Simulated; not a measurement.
# The potential across Pt(533)

A slab of Pt(533) between vacuum on both sides (r²SCAN, 22 × 8 k-points in the plane). The curve is the electrostatic potential energy of an electron, averaged over planes parallel to the surface; zero is the Fermi level.

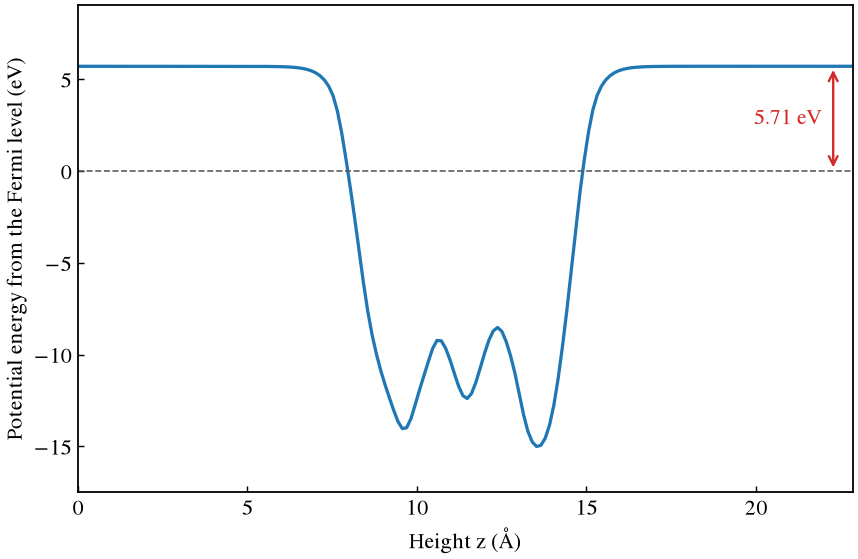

Away from the slab the potential is flat, and its height above the Fermi level is the work function: 5.71 eV on both faces. Near the atoms the curve depends on how their cores are smoothed; only its flat parts count here.

Values given without a source come from calculations.

Cost of the run (SCF and DOS, r2SCAN, Pt, 11 atoms, k-mesh 22×8×1, cutoff 500 eV): 15 min of wall time on 4 threads of Arm Neoverse V1, shared host.
